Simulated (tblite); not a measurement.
C₄H₁₁GeNO: geometry relaxation

C₄H₁₁GeNO, SMILES CC(C)[N]([GeH3])C=O, computed with GFN2-xTB geometry optimisation, gas phase (tblite 0.8.0).

It belongs to a series of runs on one base structure; here: constitutional isomer.

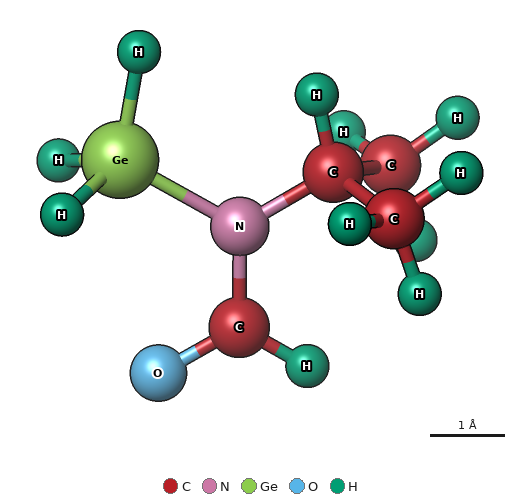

*The starting structure (ball-and-stick view, seen at a tilt). Sticks mark near contacts.*

Bond lengths as drawn: C–C 1.52 to 1.53 Å, C–H 1.08 to 1.12 Å, C–N 1.43 to 1.47 Å, C–O 1.27 Å, Ge–H 1.54 to 1.55 Å and Ge–N 1.88 Å.

The input
```
{"job": {"kind": "relax", "xc": "GFN2-xTB", "basis": "xTB"}, "charge": 0, "multiplicity": 1}
C     -1.560300    -0.661500    -0.848200
C     -0.595100    -0.377300     0.289100
C     -1.205800     0.528100     1.361900
N      0.663700     0.198000    -0.219900
Ge     2.264600    -0.755000     0.048500
C      0.683800     1.452800    -0.899500
O      1.771600     1.935300    -1.332500
H     -1.889500     0.289700    -1.328100
H     -1.078000    -1.307700    -1.608000
H     -2.470700    -1.188500    -0.456900
H     -0.382100    -1.358400     0.789300
H     -1.538800     1.495400     0.918000
H     -2.107200     0.040000     1.820300
H     -0.473400     0.731300     2.161900
H      3.245000     0.125500     0.867500
H      2.891900    -1.071700    -1.326600
H      1.997900    -2.075100     0.802700
H     -0.226300     2.005400    -1.051100
```

The first line tells a small driver script what to run in tblite; the rest is the geometry in Å.

Run as:
```bash
OMP_NUM_THREADS=1 python <driver script> task.json out
```

What the program printed
```
step      E/eV     max force
  0    -628.27188    4.096
  1    -628.50957    3.814
  2    -628.62644    1.012
  3    -628.69101    1.023
  4    -628.77760    0.734
  5    -628.81048    0.539
  6    -628.85050    0.468
  7    -628.86298    0.378
  8    -628.87720    0.338
  9    -628.88568    0.244
 10    -628.89585    0.292
 11    -628.90494    0.263
 12    -628.91279    0.237
 13    -628.91742    0.165
 14    -628.92044    0.140
 15    -628.92345    0.150
 16    -628.92719    0.174
 17    -628.93060    0.160
 18    -628.93263    0.115
 19    -628.93377    0.089
 20    -628.93479    0.087
 21    -628.93585    0.089
 22    -628.93677    0.078
 23    -628.93743    0.081
 24    -628.93792    0.074
 25    -628.93833    0.056
 26    -628.93870    0.048
 27    -628.93906    0.057
 28    -628.93939    0.063
 29    -628.93963    0.041
 30    -628.93975    0.023
 31    -628.93982    0.020
 32    -628.93988    0.027
 33    -628.93995    0.027
 34    -628.94002    0.022
 35    -628.94009    0.018
 36    -628.94013    0.015
 37    -628.94017    0.016
 38    -628.94021    0.014
 39    -628.94025    0.016
 40    -628.94028    0.017
 41    -628.94031    0.019
 42    -628.94032    0.011
 43    -628.94033    0.007
```

Trajectory as extended XYZ (Å, eV, eV/Å), 12 of the 44 frames kept, from step=0 to step=43
```
18
Properties=species:S:1:pos:R:3:forces:R:3 step=0 energy=-628.27188
C    -1.5603   -0.6615   -0.8482   -0.8690  -0.0370  -0.4040
C    -0.5951   -0.3773    0.2891    0.1680   0.0590   0.2880
C    -1.2058    0.5281    1.3619   -0.7730   0.3210   0.2310
N     0.6637    0.1980   -0.2199   -0.3620   1.7450  -0.8790
Ge    2.2646   -0.7550    0.0485    0.7590   0.5990  -0.3960
C     0.6838    1.4528   -0.8995    3.8510  -1.3890   0.1430
O     1.7716    1.9353   -1.3325   -3.0410  -1.8700   1.4920
H    -1.8895    0.2897   -1.3281    0.2270  -0.7740   0.2710
H    -1.0780   -1.3077   -1.6080   -0.3070   0.4160   0.4030
H    -2.4707   -1.1885   -0.4569    0.8070   0.4730  -0.3840
H    -0.3821   -1.3584    0.7893    0.2700   0.6220  -0.3980
H    -1.5388    1.4954    0.9180    0.2890  -0.6840   0.3840
H    -2.1072    0.0400    1.8203    0.8390   0.4120  -0.4190
H    -0.4734    0.7313    2.1619   -0.3450  -0.0750  -0.4130
H     3.2450    0.1255    0.8675   -0.4720  -0.3720  -0.3350
H     2.8919   -1.0717   -1.3266   -0.2850   0.1260   0.5180
H     1.9979   -2.0751    0.8027   -0.1900   0.5630  -0.2620
H    -0.2263    2.0054   -1.0511   -0.5670  -0.1340   0.1590
18
Properties=species:S:1:pos:R:3:forces:R:3 step=4 energy=-628.77760
C    -1.5686   -0.6547   -0.8471   -0.0360   0.0660  -0.0280
C    -0.6010   -0.3477    0.2828    0.1530  -0.2890   0.1100
C    -1.2157    0.5337    1.3574   -0.0260   0.0400  -0.0660
N     0.6481    0.2097   -0.2206    0.0910  -0.1270   0.0780
Ge    2.2971   -0.7045    0.0181   -0.4580   0.0360  -0.0050
C     0.7059    1.3879   -0.8669    0.6960  -0.2310   0.0190
O     1.7556    1.8469   -1.2824   -0.0700  -0.4760   0.2690
H    -1.8858    0.2569   -1.3247   -0.1540   0.2980  -0.2080
H    -1.0969   -1.2844   -1.5889    0.1590  -0.1230  -0.1460
H    -2.4419   -1.1698   -0.4732   -0.1750  -0.0870   0.1420
H    -0.3453   -1.3053    0.7552    0.1520  -0.0150   0.0010
H    -1.5290    1.4740    0.9362   -0.1280   0.3570  -0.1050
H    -2.0753    0.0540    1.8027   -0.1890  -0.1540   0.0370
H    -0.4955    0.7293    2.1384    0.2220   0.0490   0.1710
H     3.2125    0.1034    0.8436    0.1470   0.2590   0.1240
H     2.8725   -1.0600   -1.2938    0.0690   0.0370  -0.2810
H     1.9792   -2.0055    0.7696   -0.1340   0.4660  -0.2190
H    -0.2246    1.9424   -1.0179   -0.3190  -0.1060   0.1060
18
Properties=species:S:1:pos:R:3:forces:R:3 step=8 energy=-628.87720
C    -1.5762   -0.6468   -0.8563    0.0340  -0.0280   0.0600
C    -0.6031   -0.3565    0.2875   -0.1000  -0.0310   0.0330
C    -1.2199    0.5458    1.3569    0.0180  -0.0640  -0.0070
N     0.6466    0.1823   -0.2020   -0.0820  -0.0710   0.0360
Ge    2.2846   -0.6663   -0.0037    0.3230   0.0670  -0.0720
C     0.7269    1.3444   -0.8455   -0.0040   0.0500  -0.0290
O     1.7952    1.7634   -1.2437    0.0230  -0.0620   0.0320
H    -1.9013    0.2720   -1.3441    0.0230  -0.0920   0.0580
H    -1.0895   -1.2839   -1.5952   -0.0520   0.0550   0.0150
H    -2.4478   -1.1680   -0.4648    0.0040   0.0410  -0.0590
H    -0.3136   -1.3062    0.7530   -0.2020  -0.0840   0.0750
H    -1.5384    1.4993    0.9350    0.0220  -0.1060   0.0490
H    -2.0811    0.0455    1.7959    0.0100   0.0800   0.0000
H    -0.4860    0.7347    2.1413   -0.0740   0.0240  -0.0520
H     3.2126    0.1307    0.8439   -0.0130   0.1390  -0.0510
H     2.8703   -1.0437   -1.3178   -0.0160   0.1200  -0.0980
H     1.9422   -1.9239    0.7335   -0.1490  -0.0520   0.0520
H    -0.2303    1.8835   -0.9856    0.2350   0.0140  -0.0430
18
Properties=species:S:1:pos:R:3:forces:R:3 step=12 energy=-628.91279
C    -1.5796   -0.6505   -0.8526   -0.0160  -0.0100   0.0230
C    -0.6153   -0.3751    0.2991    0.0960   0.0240  -0.0260
C    -1.2238    0.5405    1.3586   -0.0240  -0.0150  -0.0010
N     0.6416    0.1582   -0.1901    0.0970  -0.0440   0.0080
Ge    2.3277   -0.6437   -0.0224   -0.2040  -0.0970   0.0720
C     0.7441    1.3167   -0.8335    0.0360  -0.0960   0.0430
O     1.8288    1.7119   -1.2206    0.0330  -0.0880   0.0450
H    -1.9035    0.2663   -1.3397    0.0420   0.0370   0.0600
H    -1.0935   -1.2765   -1.5980   -0.0200  -0.0360   0.0110
H    -2.4573   -1.1630   -0.4715   -0.0570  -0.0610  -0.0290
H    -0.3525   -1.3337    0.7746   -0.0970   0.0950  -0.0430
H    -1.5399    1.4924    0.9394    0.0090  -0.0160  -0.0820
H    -2.0897    0.0562    1.7980   -0.0490  -0.0060   0.0810
H    -0.4918    0.7422    2.1372   -0.0010  -0.0340   0.0390
H     3.2184    0.1876    0.8359   -0.0020   0.0390  -0.0840
H     2.8706   -1.0055   -1.3634    0.0060   0.0930   0.0270
H     1.8951   -1.8919    0.7247    0.1470   0.0740  -0.0660
H    -0.1882    1.8744   -0.9871    0.0050   0.1420  -0.0770
18
Properties=species:S:1:pos:R:3:forces:R:3 step=16 energy=-628.92719
C    -1.5842   -0.6542   -0.8491   -0.0090   0.0130  -0.0070
C    -0.6170   -0.3779    0.3012   -0.1490  -0.0390   0.0410
C    -1.2291    0.5375    1.3611   -0.0030   0.0100  -0.0040
N     0.6427    0.1458   -0.1845   -0.1650   0.0440   0.0080
Ge    2.3216   -0.6457   -0.0207    0.0830   0.1150  -0.0640
C     0.7540    1.3025   -0.8280    0.0340   0.0880  -0.0480
O     1.8491    1.6806   -1.2065    0.0330  -0.0420   0.0150
H    -1.8961    0.2715   -1.3255   -0.0150   0.0130  -0.0090
H    -1.0997   -1.2809   -1.5960   -0.0110   0.0060   0.0100
H    -2.4676   -1.1706   -0.4797    0.0230   0.0230  -0.0020
H    -0.3821   -1.3354    0.7791    0.0780  -0.0630   0.0270
H    -1.5384    1.4845    0.9255   -0.0060   0.0040   0.0050
H    -2.0977    0.0606    1.8111    0.0270   0.0180  -0.0290
H    -0.4967    0.7378    2.1418   -0.0250  -0.0010  -0.0150
H     3.2155    0.2114    0.8118   -0.0400  -0.0180  -0.0530
H     2.8698   -0.9720   -1.3690   -0.0200   0.0350   0.0430
H     1.9085   -1.8824    0.7170    0.0810  -0.1410   0.0620
H    -0.1614    1.8930   -1.0013    0.0840  -0.0650   0.0200
18
Properties=species:S:1:pos:R:3:forces:R:3 step=20 energy=-628.93479
C    -1.5909   -0.6547   -0.8483   -0.0200  -0.0020   0.0050
C    -0.6320   -0.3848    0.3071    0.0610   0.0100  -0.0140
C    -1.2353    0.5373    1.3624   -0.0220  -0.0060   0.0020
N     0.6266    0.1449   -0.1808    0.0630  -0.0220   0.0030
Ge    2.3187   -0.6358   -0.0250   -0.0250  -0.0480   0.0250
C     0.7633    1.2979   -0.8266   -0.0180  -0.0500   0.0300
O     1.8696    1.6539   -1.1953    0.0120  -0.0170   0.0070
H    -1.8952    0.2767   -1.3195   -0.0280  -0.0200  -0.0200
H    -1.1047   -1.2819   -1.5934   -0.0030   0.0240  -0.0040
H    -2.4741   -1.1721   -0.4846   -0.0470   0.0170   0.0020
H    -0.3866   -1.3433    0.7842    0.0270   0.0190  -0.0120
H    -1.5393    1.4820    0.9184   -0.0140   0.0110   0.0300
H    -2.1023    0.0657    1.8158   -0.0510   0.0080  -0.0020
H    -0.5023    0.7358    2.1422   -0.0020   0.0190  -0.0150
H     3.2103    0.2263    0.7924    0.0100   0.0330   0.0430
H     2.8673   -0.9473   -1.3700   -0.0050  -0.0170  -0.0490
H     1.9353   -1.8929    0.7179    0.0850   0.0060  -0.0170
H    -0.1372    1.8988   -1.0084   -0.0230   0.0350  -0.0160
18
Properties=species:S:1:pos:R:3:forces:R:3 step=23 energy=-628.93743
C    -1.5952   -0.6544   -0.8459   -0.0150  -0.0020  -0.0250
C    -0.6329   -0.3863    0.3079   -0.0120   0.0190  -0.0030
C    -1.2401    0.5355    1.3617   -0.0100   0.0290   0.0230
N     0.6253    0.1420   -0.1784    0.0230  -0.0140   0.0010
Ge    2.3187   -0.6365   -0.0249    0.0790  -0.0170  -0.0010
C     0.7655    1.2939   -0.8244    0.0030  -0.0090   0.0020
O     1.8757    1.6424   -1.1900    0.0030   0.0220  -0.0110
H    -1.9004    0.2742   -1.3215   -0.0110   0.0220   0.0070
H    -1.1079   -1.2773   -1.5926   -0.0050  -0.0270  -0.0170
H    -2.4826   -1.1681   -0.4861   -0.0070  -0.0020   0.0170
H    -0.3804   -1.3433    0.7838   -0.0270   0.0050  -0.0020
H    -1.5421    1.4826    0.9225   -0.0190   0.0130  -0.0240
H    -2.1108    0.0698    1.8153   -0.0110  -0.0150  -0.0070
H    -0.5064    0.7385    2.1386    0.0050  -0.0070   0.0340
H     3.2086    0.2346    0.7925   -0.0230  -0.0100   0.0090
H     2.8646   -0.9426   -1.3763   -0.0220  -0.0090   0.0070
H     1.9617   -1.9019    0.7183    0.0440   0.0230  -0.0190
H    -0.1301    1.9032   -1.0121    0.0060  -0.0180   0.0100
18
Properties=species:S:1:pos:R:3:forces:R:3 step=27 energy=-628.93906
C    -1.5994   -0.6537   -0.8474    0.0120   0.0150   0.0150
C    -0.6356   -0.3846    0.3079    0.0150  -0.0020  -0.0060
C    -1.2441    0.5384    1.3633    0.0090  -0.0100  -0.0270
N     0.6281    0.1373   -0.1764    0.0010   0.0020  -0.0020
Ge    2.3302   -0.6374   -0.0262   -0.0510   0.0250  -0.0080
C     0.7697    1.2889   -0.8226    0.0110  -0.0030   0.0020
O     1.8801    1.6383   -1.1882    0.0060   0.0040  -0.0040
H    -1.9057    0.2760   -1.3214    0.0040  -0.0010   0.0020
H    -1.1127   -1.2789   -1.5943   -0.0270   0.0050   0.0130
H    -2.4877   -1.1654   -0.4843    0.0230   0.0040   0.0030
H    -0.3843   -1.3420    0.7836   -0.0390   0.0000   0.0070
H    -1.5474    1.4848    0.9213    0.0020  -0.0050   0.0040
H    -2.1167    0.0704    1.8132    0.0210   0.0030  -0.0120
H    -0.5101    0.7390    2.1423   -0.0330  -0.0020  -0.0020
H     3.2047    0.2398    0.7952    0.0210   0.0120   0.0160
H     2.8596   -0.9414   -1.3814    0.0140  -0.0080  -0.0220
H     1.9862   -1.9036    0.7153    0.0180  -0.0140   0.0050
H    -0.1239    1.9005   -1.0116   -0.0070  -0.0280   0.0160
18
Properties=species:S:1:pos:R:3:forces:R:3 step=31 energy=-628.93982
C    -1.6002   -0.6512   -0.8468   -0.0020   0.0020   0.0000
C    -0.6353   -0.3837    0.3072    0.0000  -0.0040   0.0030
C    -1.2451    0.5393    1.3609   -0.0040   0.0010   0.0000
N     0.6300    0.1351   -0.1757    0.0010  -0.0040   0.0010
Ge    2.3318   -0.6351   -0.0278    0.0170  -0.0100   0.0030
C     0.7729    1.2865   -0.8218   -0.0080   0.0000   0.0010
O     1.8826    1.6372   -1.1880   -0.0070  -0.0060   0.0040
H    -1.9077    0.2776   -1.3210    0.0060   0.0060  -0.0010
H    -1.1189   -1.2793   -1.5938    0.0000   0.0050  -0.0040
H    -2.4870   -1.1633   -0.4818   -0.0010   0.0070   0.0150
H    -0.3921   -1.3417    0.7847   -0.0010  -0.0070   0.0040
H    -1.5498    1.4857    0.9206    0.0070   0.0040  -0.0050
H    -2.1170    0.0702    1.8097   -0.0080  -0.0090  -0.0140
H    -0.5165    0.7392    2.1442    0.0000   0.0070  -0.0040
H     3.2052    0.2430    0.7982    0.0030  -0.0050  -0.0150
H     2.8589   -0.9419   -1.3858    0.0080   0.0090   0.0100
H     2.0020   -1.9062    0.7142    0.0020   0.0000  -0.0010
H    -0.1225    1.8948   -1.0088   -0.0120   0.0020   0.0010
18
Properties=species:S:1:pos:R:3:forces:R:3 step=35 energy=-628.94009
C    -1.6008   -0.6496   -0.8461    0.0020  -0.0020   0.0020
C    -0.6347   -0.3845    0.3075   -0.0070  -0.0020   0.0030
C    -1.2462    0.5396    1.3593    0.0020   0.0000   0.0010
N     0.6310    0.1330   -0.1749   -0.0040  -0.0070   0.0060
Ge    2.3344   -0.6362   -0.0276   -0.0050   0.0060  -0.0030
C     0.7717    1.2850   -0.8207    0.0000  -0.0090   0.0040
O     1.8814    1.6357   -1.1870   -0.0120   0.0130  -0.0050
H    -1.9066    0.2799   -1.3207    0.0010   0.0000   0.0100
H    -1.1217   -1.2779   -1.5944   -0.0020  -0.0030  -0.0010
H    -2.4868   -1.1600   -0.4769   -0.0050   0.0100  -0.0060
H    -0.3957   -1.3434    0.7862    0.0100   0.0060  -0.0050
H    -1.5486    1.4867    0.9187   -0.0030  -0.0060  -0.0090
H    -2.1190    0.0682    1.8043   -0.0040   0.0110  -0.0050
H    -0.5195    0.7411    2.1438    0.0000  -0.0040   0.0060
H     3.2075    0.2433    0.7953    0.0100   0.0030  -0.0010
H     2.8618   -0.9395   -1.3852    0.0090   0.0020  -0.0040
H     2.0083   -1.9076    0.7138   -0.0040  -0.0060   0.0030
H    -0.1253    1.8926   -1.0071    0.0130  -0.0100   0.0040
18
Properties=species:S:1:pos:R:3:forces:R:3 step=39 energy=-628.94025
C    -1.6010   -0.6489   -0.8455   -0.0020   0.0010   0.0020
C    -0.6349   -0.3855    0.3082    0.0080  -0.0030   0.0000
C    -1.2467    0.5399    1.3585   -0.0020  -0.0020  -0.0020
N     0.6315    0.1305   -0.1734    0.0070   0.0060  -0.0050
Ge    2.3358   -0.6363   -0.0279    0.0080  -0.0040   0.0020
C     0.7711    1.2824   -0.8193    0.0010   0.0080  -0.0030
O     1.8791    1.6363   -1.1870    0.0090  -0.0050   0.0010
H    -1.9057    0.2815   -1.3185    0.0030   0.0040   0.0010
H    -1.1239   -1.2777   -1.5946   -0.0050  -0.0030   0.0050
H    -2.4884   -1.1562   -0.4755   -0.0070  -0.0020  -0.0080
H    -0.3959   -1.3440    0.7867    0.0040  -0.0070   0.0040
H    -1.5484    1.4861    0.9157    0.0030  -0.0010  -0.0040
H    -2.1214    0.0694    1.8004   -0.0040   0.0080   0.0070
H    -0.5216    0.7413    2.1446   -0.0070  -0.0040   0.0010
H     3.2108    0.2444    0.7930   -0.0010  -0.0020  -0.0010
H     2.8654   -0.9373   -1.3858    0.0000   0.0000   0.0020
H     2.0109   -1.9088    0.7139    0.0010   0.0050  -0.0030
H    -0.1255    1.8893   -1.0053   -0.0160  -0.0010   0.0030
18
Properties=species:S:1:pos:R:3:forces:R:3 step=43 energy=-628.94033
C    -1.6014   -0.6485   -0.8447    0.0010  -0.0010   0.0000
C    -0.6341   -0.3865    0.3086   -0.0040  -0.0020   0.0010
C    -1.2472    0.5396    1.3578    0.0000  -0.0010   0.0010
N     0.6324    0.1300   -0.1732   -0.0040  -0.0010   0.0010
Ge    2.3373   -0.6367   -0.0279    0.0000   0.0040  -0.0030
C     0.7709    1.2822   -0.8191   -0.0010  -0.0010   0.0000
O     1.8786    1.6366   -1.1871   -0.0040   0.0020   0.0000
H    -1.9044    0.2830   -1.3169    0.0060   0.0000  -0.0020
H    -1.1259   -1.2782   -1.5940   -0.0010  -0.0010  -0.0010
H    -2.4904   -1.1541   -0.4761    0.0000   0.0000   0.0000
H    -0.3950   -1.3451    0.7873    0.0000   0.0000   0.0000
H    -1.5475    1.4855    0.9132    0.0070   0.0010   0.0000
H    -2.1236    0.0717    1.7993   -0.0020   0.0000   0.0000
H    -0.5239    0.7407    2.1454   -0.0010   0.0010   0.0010
H     3.2128    0.2444    0.7916   -0.0010   0.0000   0.0030
H     2.8676   -0.9363   -1.3857   -0.0010  -0.0020  -0.0010
H     2.0128   -1.9091    0.7136    0.0010   0.0020  -0.0010
H    -0.1278    1.8871   -1.0038    0.0030   0.0010  -0.0010
```

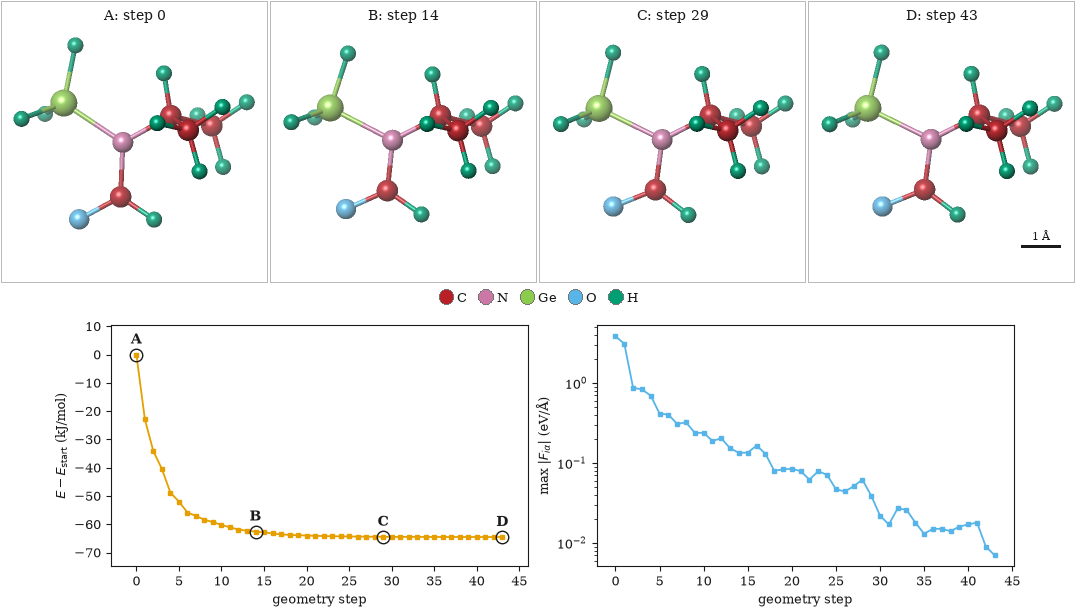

*Frames of the relaxation (ball-and-stick view, seen at a tilt) above the curves, on which the letters mark them (steps are counted from 0).*

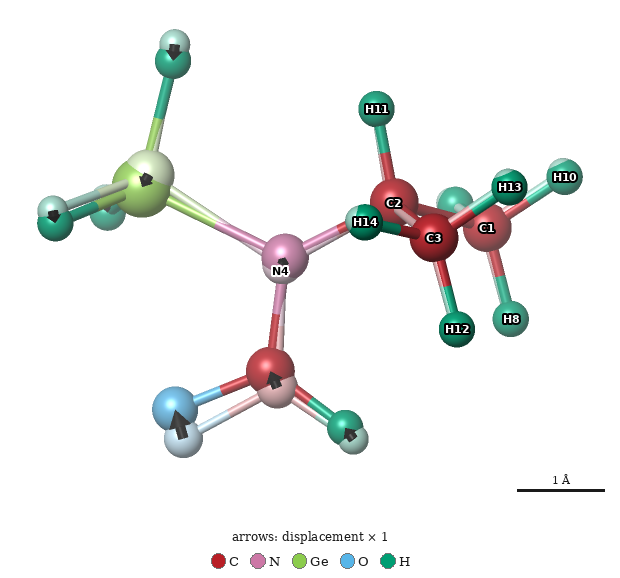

*Start (faint) and end (solid) with the displacements as black arrows, at true length (ball-and-stick view, seen at a tilt). The two geometries are laid on each other by the best rigid fit.*

Over 43 geometry steps the energy falls by 64.5 kJ/mol. Largest force component: 3.9 eV/Å at the start, 0.007 eV/Å at the end. The largest move after the best rigid fit is that of O7, 0.35 Å. Largest moves by element: O 0.35 Å, C 0.21 Å, H 0.19 Å, Ge 0.16 Å, N 0.09 Å. Among the contacts that change: N4–C6 1.427 → 1.328 Å, Ge5–H15 1.552 → 1.488 Å, Ge5–H16 1.544 → 1.488 Å, C6–O7 1.266 → 1.220 Å. Among the angles that change: Ge5–N4–C6 120.1° → 107.3°, N4–Ge5–H17 110.8° → 100.8°, C2–N4–Ge5 118.6° → 128.5°. (Atoms are counted from 1 in the order of the input.)

Summary

```csv
quantity,value
outcome,converged
total energy,−628.9403 eV
hardware,"1 CPU thread, shared host"
peak memory,0.18 GiB
```

Cost: the GFN2-xTB geometry optimisation behind this (18 atoms in its input) needed 0.44 s on one thread of Arm Neoverse N1. The machine was shared with other jobs, which can slow a run.
